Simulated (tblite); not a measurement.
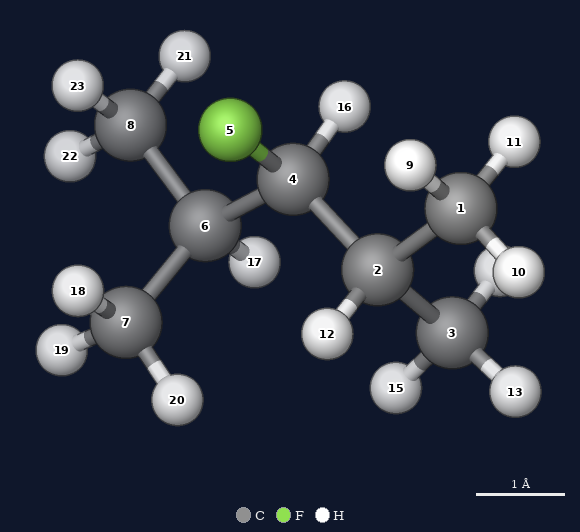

This is the input geometry for a relaxation of C7H15F. Style: ball-and-stick. Shown from a free direction.

The calculation used GFN2-xTB geometry optimisation, gas phase (tblite 0.8.0).

```xyz
23

C     2.3802   -0.9050   -0.7597
C     1.2406    0.0854   -0.4284
C     1.7417    1.0694    0.6402
C    -0.0079   -0.6880    0.0202
F    -0.3798   -1.5137   -0.9964
C    -1.2351    0.1547    0.4186
C    -1.7115    1.0541   -0.7251
C    -2.3698   -0.7523    0.8754
H     2.0662   -1.5991   -1.5460
H     3.2541   -0.3698   -1.1131
H     2.6598   -1.4935    0.1156
H     1.0139    0.6256   -1.3390
H     2.6617    1.5509    0.3308
H     1.9196    0.5740    1.5922
H     1.0000    1.8805    0.8025
H     0.2524   -1.3505    0.8802
H    -0.9671    0.7961    1.2769
H    -1.9491    0.4589   -1.6157
H    -2.6159    1.6014   -0.4243
H    -0.9513    1.7965   -0.9844
H    -2.0673   -1.3815    1.7145
H    -3.2373   -0.1629    1.2035
H    -2.7028   -1.4042    0.0715
```

Predict the outcome.

Answer. The largest move after the best rigid fit is that of H9, 0.077 Å. By element the largest moves are H 0.077 Å, F 0.034 Å, C 0.032 Å. Near-neighbour distances that change, for instance: C4–F5 1.361 → 1.388 Å, C3–H15 1.111 → 1.087 Å, C4–H16 1.116 → 1.099 Å, C1–C2 1.546 → 1.529 Å. The energy falls by 1.38 kcal/mol in 41 geometry steps. Cost: 0.48 s on 1 thread of Arm Neoverse N1 (shared host).

History of the run:

| step | E − E(0), kcal/mol |
| --- | --- |
| 0 | 0.00 |
| 1 | -0.97 |
| 2 | -1.06 |
| 3 | -1.12 |
| 4 | -1.15 |
| 5 | -1.20 |
| 6 | -1.23 |
| 7 | -1.26 |
| 8 | -1.28 |
| 9 | -1.30 |
| 10 | -1.31 |
| 12 | -1.32 |
| 13 | -1.33 |
| 15 | -1.34 |
| 17 | -1.34 |
| 18 | -1.34 |
| 20 | -1.35 |
| 21 | -1.35 |
| 23 | -1.36 |
| 25 | -1.36 |
| 26 | -1.36 |
| 28 | -1.36 |
| 30 | -1.37 |
| 31 | -1.37 |
| 33 | -1.37 |
| 34 | -1.37 |
| 36 | -1.37 |
| 38 | -1.37 |
| 39 | -1.38 |
| 41 | -1.38 |

The structure at the end:

```xyz
23

C     2.3557   -0.9032   -0.7542
C     1.2411    0.0906   -0.4253
C     1.7100    1.0721    0.6451
C    -0.0097   -0.6797    0.0181
F    -0.3912   -1.5090   -1.0280
C    -1.2233    0.1689    0.4239
C    -1.6968    1.0617   -0.7214
C    -2.3541   -0.7526    0.8824
H     2.0154   -1.6231   -1.4939
H     3.2224   -0.3820   -1.1535
H     2.6594   -1.4438    0.1402
H     0.9919    0.6394   -1.3382
H     2.6562    1.5163    0.3445
H     1.8595    0.5589    1.5931
H     0.9936    1.8755    0.7936
H     0.2518   -1.3576    0.8432
H    -0.9207    0.7916    1.2705
H    -1.8908    0.4601   -1.6063
H    -2.6164    1.5700   -0.4411
H    -0.9538    1.8163   -0.9674
H    -2.0339   -1.3647    1.7231
H    -3.2173   -0.1682    1.1912
H    -2.6537   -1.4107    0.0705
```

After the run, drawn alike:

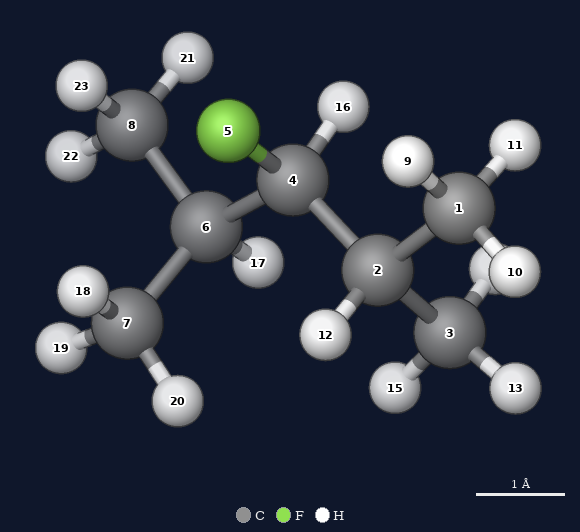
